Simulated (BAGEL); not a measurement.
# B3LYP/cc-pVDZ (density fitting with cc-pvqz-jkfit) run of C5H6S (3-methylthiophene)

Aim: the energy change on altering one bond length of C5H6S (3-methylthiophene) at B3LYP/cc-pVDZ (density fitting with cc-pvqz-jkfit), from 2 runs. 

Program for the calculation: BAGEL 1.2.2.

### 1 Starting point

C5H6S has 12 atoms, charge 0, and is taken as a singlet. As SMILES, `Cc1ccsc1`. Geometry: relaxed at PBE0-D4/def2-TZVP.

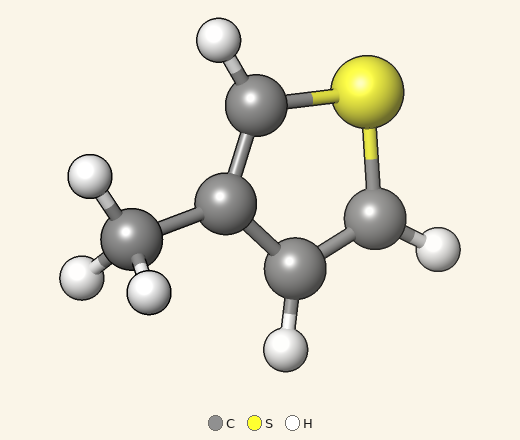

The structure, seen from a chosen angle (carbon grey, sulfur yellow, hydrogen white).

### 2 The energy at B3LYP/cc-pVDZ (density fitting with cc-pvqz-jkfit)

File input.json:

```json
{ "bagel" : [

{
  "title" : "molecule",
  "basis" : "cc-pvdz.json",
  "df_basis" : "cc-pvqz-jkfit",
  "angstrom" : "true",
  "geometry" : [
    { "atom" : "C", "xyz" : [      -0.559360,      -0.591360,       1.528550 ] },
    { "atom" : "C", "xyz" : [      -0.158900,       0.026180,       0.229440 ] },
    { "atom" : "C", "xyz" : [       0.775370,      -0.553790,      -0.673670 ] },
    { "atom" : "C", "xyz" : [       0.977320,       0.197620,      -1.791100 ] },
    { "atom" : "S", "xyz" : [       0.036710,       1.618980,      -1.762770 ] },
    { "atom" : "C", "xyz" : [      -0.635610,       1.213700,      -0.247630 ] },
    { "atom" : "H", "xyz" : [      -1.290180,       0.026330,       2.051760 ] },
    { "atom" : "H", "xyz" : [      -1.001710,      -1.579720,       1.376020 ] },
    { "atom" : "H", "xyz" : [       0.304250,      -0.721100,       2.186730 ] },
    { "atom" : "H", "xyz" : [       1.276270,      -1.496870,      -0.493190 ] },
    { "atom" : "H", "xyz" : [       1.628230,      -0.010670,      -2.626420 ] },
    { "atom" : "H", "xyz" : [      -1.352420,       1.870700,       0.222270 ] }
  ]
},

{
  "title" : "ks",
  "xc_func" : "b3lyp",
  "charge" : 0
},

{
  "title" : "print",
  "file" : "orbitals.molden",
  "orbitals" : "true"
}

]}
```

The basis set cc-pVDZ is read from a file made from the Basis Set Exchange's data (not shown).

Run with:

```
$ BAGEL_NUM_THREADS=1 BAGEL input.json > input.out
```

The program printed:

```text
* using 1 threads per process

  ===============================================================
  ===============================================================

  *** Geometry ***

  { "atom" : "C", "xyz" : [     -1.057037,     -1.117508,      2.888541 ] },
  { "atom" : "C", "xyz" : [     -0.300277,      0.049473,      0.433579 ] },
  { "atom" : "C", "xyz" : [      1.465237,     -1.046511,     -1.273052 ] },
  { "atom" : "C", "xyz" : [      1.846867,      0.373448,     -3.384688 ] },
  { "atom" : "S", "xyz" : [      0.069372,      3.059429,     -3.331153 ] },
  { "atom" : "C", "xyz" : [     -1.201129,      2.293561,     -0.467953 ] },
  { "atom" : "H", "xyz" : [     -2.438087,      0.049756,      3.877264 ] },
  { "atom" : "H", "xyz" : [     -1.892958,     -2.985238,      2.600301 ] },
  { "atom" : "H", "xyz" : [      0.574949,     -1.362682,      4.132321 ] },
  { "atom" : "H", "xyz" : [      2.411801,     -2.828674,     -0.931994 ] },
  { "atom" : "H", "xyz" : [      3.076909,     -0.020163,     -4.963214 ] },
  { "atom" : "H", "xyz" : [     -2.555703,      3.535111,      0.420029 ] },

  Number of auxiliary basis functions:      984

  Since a DF basis is specified, we compute 2- and 3-index integrals:
    o Being stored without compression. Storage requirement is 0.110 GB

  Number of basis functions:      118
  Number of electrons      :       52

    * METHOD: MOLECULE                             1.04

  *** Kohn-Sham DFT ***

    * Removing 25480 points whose weight is below 1.00e-10
    * Grid points: 153392

  === Nuclear Repulsion ===
   271.8009426302

       - DIIS with orbital gradients will be used.

  === KS iteration (b3lyp / cc-pvdz.json) ===
      0       -543.12277255          0.10632186           0.74
      1       -473.13634122          0.13953399           0.71
      2       -495.13467402          0.14467433           0.71
      3       -568.59377630          0.09769279           0.71
      4       -575.75586268          0.11752879           0.71
      5       -591.42475567          0.02988782           0.72
      6       -592.07187016          0.01683639           0.72
      7       -592.13383325          0.01517809           0.71
      8       -592.27367016          0.00908177           0.71
      9       -592.34218423          0.00281440           0.71
     10       -592.34754535          0.00121751           0.71
     11       -592.34882015          0.00056960           0.71
     12       -592.34908289          0.00022624           0.72
     13       -592.34913725          0.00004065           0.74
     14       -592.34913748          0.00003616           0.75
     15       -592.34913851          0.00001113           0.75
     16       -592.34913861          0.00000324           0.74
     17       -592.34913862          0.00000220           0.74
     18       -592.34913862          0.00000152           0.72
     19       -592.34913862          0.00000034           0.73
     20       -592.34913862          0.00000012           0.72
     21       -592.34913862          0.00000013           0.70
     22       -592.34913862          0.00000003           0.70
     23       -592.34913862          0.00000001           0.71
     24       -592.34913862          0.00000001           0.70
    * SCF iteration converged.

    * Permanent dipole moment:
           (   -0.002395,     0.211820,    -0.219524) a.u.

    * METHOD: KS                                  19.04

    * METHOD: PRINT                                0.01

  ===============================================================
```

It took 20 s on 1 thread of Intel Xeon 6975P-C (Granite Rapids), shared host; peak memory 0.86 GiB.

### 3 The distorted shape at the same level

File calc.json:

```json
{ "bagel" : [

{
  "title" : "molecule",
  "basis" : "cc-pvdz.json",
  "df_basis" : "cc-pvqz-jkfit",
  "angstrom" : "true",
  "geometry" : [
    { "atom" : "C", "xyz" : [   -1.340453,   -0.341412,    2.530935 ] },
    { "atom" : "C", "xyz" : [   -0.939993,    0.276128,    1.231825 ] },
    { "atom" : "C", "xyz" : [   -0.005723,   -0.303842,    0.328715 ] },
    { "atom" : "C", "xyz" : [    0.196227,    0.447568,   -0.788715 ] },
    { "atom" : "S", "xyz" : [   -0.744383,    1.868928,   -0.760385 ] },
    { "atom" : "C", "xyz" : [   -1.416703,    1.463648,    0.754755 ] },
    { "atom" : "H", "xyz" : [   -2.071273,    0.276278,    3.054145 ] },
    { "atom" : "H", "xyz" : [   -1.782803,   -1.329772,    2.378405 ] },
    { "atom" : "H", "xyz" : [   -0.476843,   -0.471152,    3.189115 ] },
    { "atom" : "H", "xyz" : [    0.495177,   -1.246922,    0.509195 ] },
    { "atom" : "H", "xyz" : [    1.628230,   -0.010670,   -2.626420 ] },
    { "atom" : "H", "xyz" : [   -2.133513,    2.120648,    1.224655 ] }
  ]
},
{ "title" : "ks", "xc_func" : "b3lyp" },
{ "title" : "print", "file" : "orbitals.molden", "orbitals" : "true" }

]}
```

The basis set cc-pVDZ is read from a file made from the Basis Set Exchange's data (not shown).

Run with:

```
$ BAGEL_NUM_THREADS=1 BAGEL calc.json > calc.out
```

The program printed:

```text
* using 1 threads per process

  ===============================================================
  ===============================================================

  *** Geometry ***

  { "atom" : "C", "xyz" : [     -2.533089,     -0.645175,      4.782774 ] },
  { "atom" : "C", "xyz" : [     -1.776329,      0.521806,      2.327812 ] },
  { "atom" : "C", "xyz" : [     -0.010815,     -0.574178,      0.621181 ] },
  { "atom" : "C", "xyz" : [      0.370815,      0.845781,     -1.490455 ] },
  { "atom" : "S", "xyz" : [     -1.406680,      3.531762,     -1.436919 ] },
  { "atom" : "C", "xyz" : [     -2.677181,      2.765894,      1.426280 ] },
  { "atom" : "H", "xyz" : [     -3.914139,      0.522090,      5.771498 ] },
  { "atom" : "H", "xyz" : [     -3.369009,     -2.512905,      4.494534 ] },
  { "atom" : "H", "xyz" : [     -0.901103,     -0.890348,      6.026554 ] },
  { "atom" : "H", "xyz" : [      0.935749,     -2.356341,      0.962239 ] },
  { "atom" : "H", "xyz" : [      3.076909,     -0.020163,     -4.963214 ] },
  { "atom" : "H", "xyz" : [     -4.031755,      4.007444,      2.314263 ] },

  Number of auxiliary basis functions:      984

  Since a DF basis is specified, we compute 2- and 3-index integrals:
    o Being stored without compression. Storage requirement is 0.110 GB

  Number of basis functions:      118
  Number of electrons      :       52

    * METHOD: MOLECULE                             1.01

  *** Kohn-Sham DFT ***

    * Removing 24459 points whose weight is below 1.00e-10
    * Grid points: 154413

  === Nuclear Repulsion ===
   267.8200697471

       - DIIS with orbital gradients will be used.

  === KS iteration (b3lyp / cc-pvdz.json) ===
      0       -543.31278619          0.10510629           0.76
      1       -474.57418812          0.13788562           0.73
      2       -494.77248076          0.13742954           0.72
      3       -567.60043741          0.10206174           0.71
      4       -580.39690485          0.10025621           0.70
      5       -591.21819081          0.02751008           0.72
      6       -591.67752028          0.01849726           0.70
      7       -591.87540685          0.01380000           0.70
      8       -592.03556255          0.01024069           0.70
      9       -592.14877238          0.00311356           0.70
     10       -592.16050718          0.00096511           0.71
     11       -592.16100310          0.00070250           0.70
     12       -592.16144361          0.00019981           0.70
     13       -592.16147347          0.00011254           0.70
     14       -592.16148763          0.00003031           0.70
     15       -592.16148811          0.00002197           0.71
     16       -592.16148840          0.00001270           0.71
     17       -592.16148861          0.00000232           0.71
     18       -592.16148862          0.00000195           0.70
     19       -592.16148862          0.00000150           0.71
     20       -592.16148862          0.00000046           0.70
     21       -592.16148862          0.00000010           0.71
     22       -592.16148862          0.00000008           0.71
     23       -592.16148862          0.00000004           0.71
     24       -592.16148862          0.00000001           0.71
     25       -592.16148862          0.00000001           0.70
    * SCF iteration converged.

    * Permanent dipole moment:
           (    0.294879,     0.120321,    -0.604723) a.u.

    * METHOD: KS                                  19.49

    * METHOD: PRINT                                0.01

  ===============================================================
```

Run time: 21 s. Hardware: 1 thread of Intel Xeon 6975P-C (Granite Rapids), shared host; peak memory 0.86 GiB.

### 4 Results

Level: B3LYP/cc-pVDZ (density fitting with cc-pvqz-jkfit).

| quantity | value |
| --- | --- |
| first shape: total energy | -592.34914 Eh |
| first shape: dipole moment | 0.78 D |
| first shape: HOMO energy | -6.29 eV |
| first shape: LUMO energy | -0.14 eV |
| first shape: HOMO–LUMO gap | 6.16 eV |
| distorted shape: total energy | -592.16149 Eh |
| distorted shape: dipole moment | 1.74 D |
| distorted shape: HOMO energy | -6.54 eV |
| distorted shape: LUMO energy | -3.93 eV |
| distorted shape: HOMO–LUMO gap | 2.61 eV |
| energy change with the C4–H11 bond stretched from 1.079 to 2.374 Å | 5.106 eV |

**Reading.** One bond (distorted shape) is far stretched, which a spin-restricted single reference describes badly; a broken-symmetry solution may lie lower. With the C4–H11 bond stretched from 1.079 to 2.374 Å the energy rises by 5.11 eV (493 kJ/mol). The first shape isn't relaxed at this level, so the change isn't measured from a minimum. A restricted reference can't describe the breaking bond well at this length.
